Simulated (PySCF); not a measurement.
# NMR shielding calculation of CH₆N₂OSi₂

CH₆N₂OSi₂, SMILES O=CN1[SiH2]N[SiH2]1, computed with GIAO wB97X-D/pcSseg-1 NMR shielding, non-relativistic, gas phase (PySCF 2.14.0).

The geometry comes from this level: PBE0-D3(BJ)/def2-SVP. Figures and captions count atoms from 1; the log counts them from 0 in places.

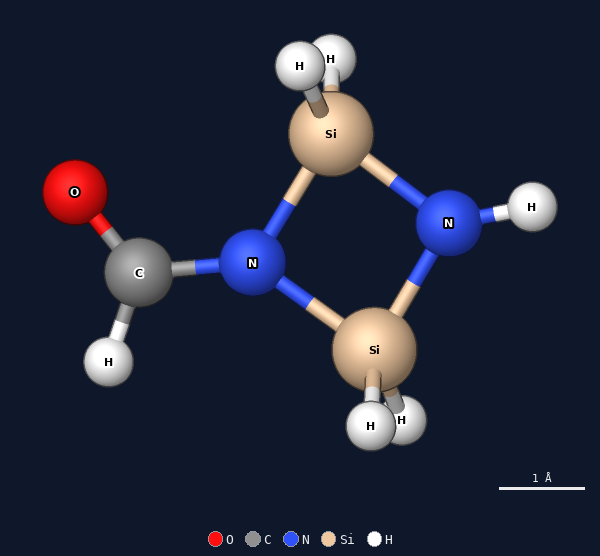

Figure 1. The input geometry (ball-and-stick view, seen at a tilt). Bond lengths as drawn: C–H 1.12 Å, C–N 1.36 Å, C–O 1.21 Å, H–N 1.01 Å, H–Si 1.49 Å and N–Si 1.74 to 1.78 Å.

Input
```
{"job": {"kind": "nmr", "xc": "wB97X-D", "basis": "pcSseg-1", "pop": false}, "charge": 0, "multiplicity": 1}
O      2.590789     0.034676     1.111441
C      1.734760    -0.719423     0.711011
N      0.537450    -0.307062     0.212455
Si    -0.953542    -0.993731    -0.458119
N     -1.485711     0.655080    -0.606906
Si    -0.028984     1.375821     0.048213
H      1.870162    -1.828172     0.722101
H     -0.758532    -1.749410    -1.731492
H     -1.714382    -1.863336     0.487954
H     -2.348613     1.059612    -0.939577
H     -0.192696     2.105777     1.336472
H      0.768188     2.205690    -0.897760
```

The first line tells a small driver script what to run in PySCF; the rest is the geometry in Å.

Launch command:
```bash
OMP_NUM_THREADS=1 python <driver script> task.json out
```

Log
```
coarse grid: 11264 points
cycle   1  E = -805.1545605744  dE =  9.421e-01  |g| = 9.491e-01  |ddm| = 3.215e+00
cycle   2  E = -804.9892924833  dE =  1.653e-01  |g| = 1.390e+00  |ddm| = 1.530e+00
cycle   3  E = -805.3352882044  dE = -3.460e-01  |g| = 1.530e-01  |ddm| = 9.467e-01
cycle   4  E = -805.3392739208  dE = -3.986e-03  |g| = 6.843e-02  |ddm| = 1.295e-01
cycle   5  E = -805.3402227106  dE = -9.488e-04  |g| = 9.046e-03  |ddm| = 5.638e-02
cycle   6  E = -805.3402472497  dE = -2.454e-05  |g| = 3.301e-03  |ddm| = 1.417e-02
cycle   7  E = -805.3402513622  dE = -4.113e-06  |g| = 9.071e-04  |ddm| = 6.406e-03
final grid: 100488 points
cycle   8  E = -805.3865081517  dE = -8.684e-05  |g| = 8.233e-03  |ddm| = 2.693e-02
cycle   9  E = -805.3865065487  dE =  1.603e-06  |g| = 8.937e-03  |ddm| = 1.141e-02
cycle  10  E = -805.3865218298  dE = -1.528e-05  |g| = 8.368e-04  |ddm| = 5.533e-03
cycle  11  E = -805.3865219398  dE = -1.100e-07  |g| = 5.920e-04  |ddm| = 8.924e-04
cycle  12  E = -805.3865220060  dE = -6.619e-08  |g| = 1.368e-04  |ddm| = 6.246e-04
cycle  13  E = -805.3865220116  dE = -5.562e-09  |g| = 3.116e-05  |ddm| = 2.112e-04
cycle  14  E = -805.3865220122  dE = -5.655e-10  |g| = 1.467e-05  |ddm| = 8.423e-05
```

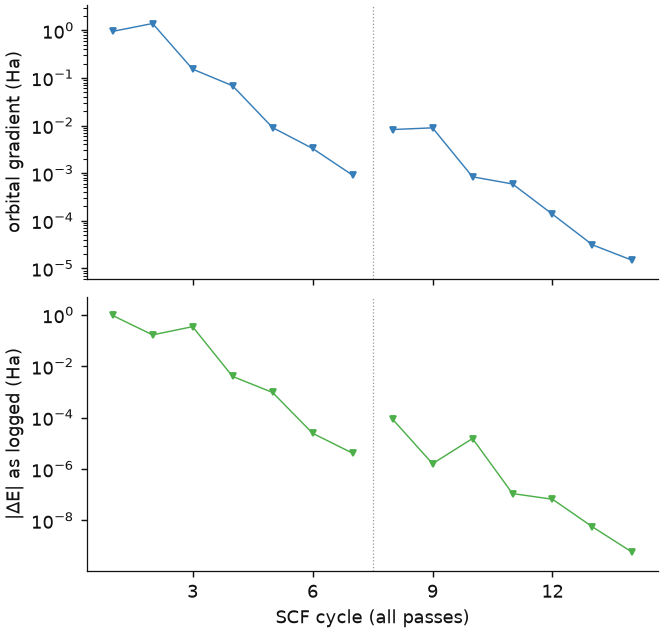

Figure 2. Convergence of the self-consistent field: orbital gradient and size of the energy change against the SCF cycle. The dotted line marks the change from a coarse to the final integration grid. The first 7 cycles use a coarse grid, the final grid takes over at cycle 8, and the field converges after 14 cycles in all.

```
converged SCF energy = -805.3865220122

GIAO shielding tensors (ppm)
atom      isotropic    diamagn.    paramagn.     s11        s22        s33       span
  0 O     -146.152     399.956    -546.107   -450.114   -282.594    294.253    744.367
  1 C       17.671     243.256    -225.585    -78.394     36.455     94.953    173.347
  2 N      143.522     335.214    -191.692     54.358    134.325    241.882    187.525
  3 Si     374.936     880.003    -505.067    352.654    357.057    415.098     62.444
  4 N      259.579     325.730     -66.152    220.883    262.831    295.023     74.140
  5 Si     368.288     880.258    -511.970    345.125    353.115    406.624     61.499
  6 H       23.349      26.686      -3.337     19.571     23.395     27.081      7.510
  7 H       25.829      28.990      -3.161     23.102     23.410     30.975      7.873
  8 H       25.827      28.988      -3.161     23.099     23.411     30.970      7.871
  9 H       31.422      31.186       0.236     23.767     26.081     44.418     20.650
 10 H       25.832      29.383      -3.550     22.913     23.623     30.961      8.048
 11 H       25.831      29.375      -3.544     22.912     23.621     30.960      8.048
```

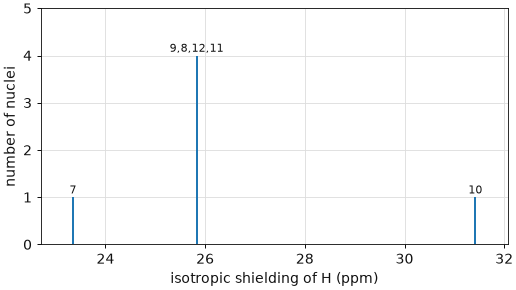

Figure 3. Isotropic shieldings of the hydrogen nuclei in this fixed geometry, labelled by atom number; shielding grows to the right, so chemical shift grows to the left. The least shielded is H7 (23.3 ppm), the most shielded H10 (31.4 ppm).

Key numbers

```tsv
quantity	value
outcome	converged
total energy	−805.386522 hartree
HOMO	−9.56 eV
LUMO	1.21 eV
dipole moment	4.22 D
isotropic shielding, O	−146.2 ppm
isotropic shielding, C	17.7 ppm
isotropic shielding, N	143.5 to 259.6 ppm
isotropic shielding, Si	368.3 to 374.9 ppm
isotropic shielding, H	23.3 to 31.4 ppm
hardware	1 CPU thread, shared host
wall time	17 s
peak memory	0.84 GiB
```

Hardware: one thread of Arm Neoverse V2. The machine was shared with other jobs.
